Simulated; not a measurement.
A series of runs on MoSeS (2H monolayer (Janus)).

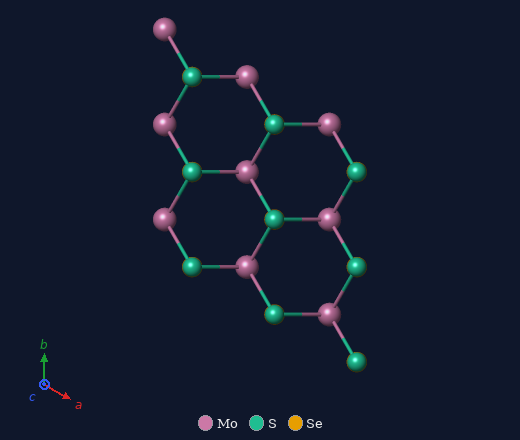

The structure (molybdenum pink, sulfur teal, selenium orange). 3×3×1 cells are drawn.

The cell holds 3 atoms: 1 Mo, 1 S and 1 Se. Cell: a = 3.252 Å, b = 3.252 Å, c = 29.700 Å, α = 90.0°, β = 90.0°, γ = 120.0°. Vacuum lies along c.

```
Mo S Se
1.0
     3.25164    0.00000    0.00000
    -1.62582    2.81600    0.00000
     0.00000    0.00000   29.70000
Mo S Se
1 1 1
Direct
  0.33333 0.66667 0.50296
  0.66667 0.33333 0.55439
  0.66667 0.33333 0.44561
```

The structure was relaxed with PBE. The runs that relaxed it are not among those shown. PAW set soft_2, made with PBE.

G0W0 on PBE, 9×9×1 mesh, default PAW files, bands and screening cutoff raised together. Program: an electronic-structure code.

| run | 1000 / bands | G0W0 gap (eV) |
| --- | --- | --- |
| 1326 bands, 165 eV | 0.7541 | 2.268 |
| 349 bands, 66 eV | 2.865 | 2.258 |
| 135 bands, 33 eV | 7.407 | 2.262 |

Question: Fit the values against 1000 / bands by a straight line and predict the withheld run, 730 bands, 110 eV (1000 / bands = 1.37). How good is the prediction?

Least squares: the means are x = 3.676 and y = 2.263 eV; Σ(x − x̄)(y − ȳ) = -0.01302 and Σ(x − x̄)² = 23.12, so the slope is -0.000563.

G0W0: 2.265 −0.00056 x eV, with an r.m.s. residual of 0.004 eV. It predicts 2.264 eV; the run gave 2.267 eV, a miss of +0.003 eV, 30 % of the range of the series.

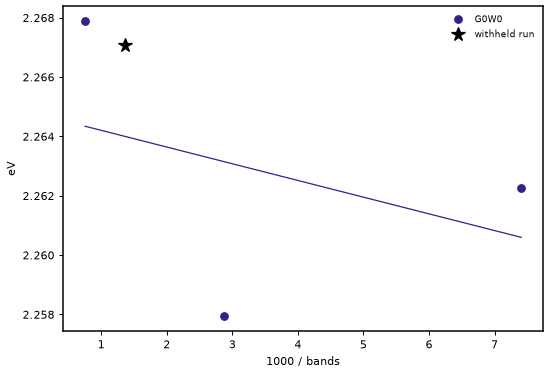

The fit and the withheld run.

The intercept estimates the gap at the basis limit on this mesh; the two highest rungs alone give 2.269 eV.

Limits: not at the basis limit; coarse mesh for a sheet; no spin-orbit coupling.

[Paths, hosts, dates, memory and timing lines, banners, echoed tables and standing remarks are left out of the program output.]

Wall times in the study that this comes from, which may hold more runs than are used here (G0W0, PBE, MoSeS, 3 atoms, k-mesh 9×9×1, cutoff 420 eV, contour deformation), all on 1 × NVIDIA H100 80GB HBM3 (shared by up to 6 runs) with 3 threads of AMD EPYC 7R13 (Zen 3), shared host:

| empty bands | screening cutoff | wall time |
| --- | --- | --- |
| 712 | 110 eV | 2.4 min |
| 331 | 66 eV | 71 s |
| 117 | 33 eV | 23 s |
| 1308 | 165 eV | 6 min |

[Logs are printed without paths, hosts, clocks, repeated set-up lines and the standing remarks that a program may print on its own settings, such as how far it seeks lower states.]

[Runs of the session that timed out or met a known fault of the program may be left out.]

[Cells called generated may have been cut or substituted from an entry of the Crystallography Open Database or the Materials Project.]

[Hosts, paths, dates, database ids (printed as entryN), source tags and the programs' standing remarks are cut or masked in the printed files.]
